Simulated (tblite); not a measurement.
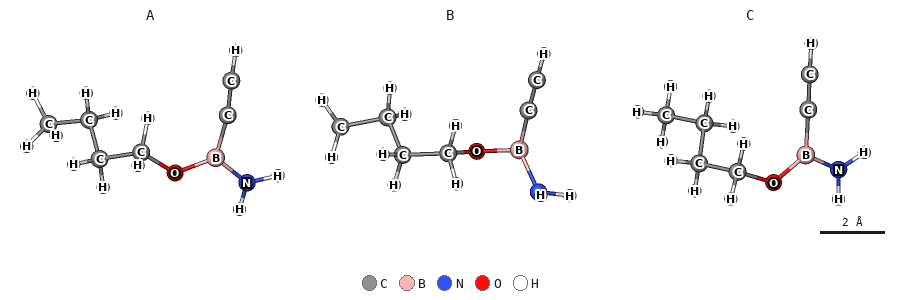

3 geometries from one relaxation of C6H12BNO, in shuffled order. Style: ball-and-stick. Shown at a tilt.

Level of theory: tblite 0.8.0, GFN2-xTB geometry optimisation, gas phase. 

Q: Order the frames from highest to lowest energy.

A: B, A, C. They are steps 0, 72, 246, at +238.0 kJ/mol, +18.6 kJ/mol relative to the last. After 246 geometry steps the energy has fallen by 238.0 kJ/mol. An H atom moves most after the best rigid fit: 2.70 Å. By element the largest moves are H 2.70 Å, O 1.54 Å, N 1.18 Å, C 1.11 Å, B 0.55 Å. Among the contacts that change: B–O 1.476 → 1.360 Å, B–N 1.512 → 1.402 Å, H–N 1.059 → 1.004 Å, C–C 1.490 → 1.532 Å. Among the angles between lasting bonds that change: B–O–C 105.9° → 123.7°, B–N–H 113.0° → 123.8°, B–N–H 111.8° → 121.8°. Groups turn about C–O by about 75°, C–C by about 60°.

Time and hardware: the GFN2-xTB geometry optimisation behind this (21 atoms in its input) needed 6.8 s on one thread of Intel Xeon at 2.5 GHz, with a peak memory of 0.18 GiB. The host was shared with other jobs, which can slow a run.
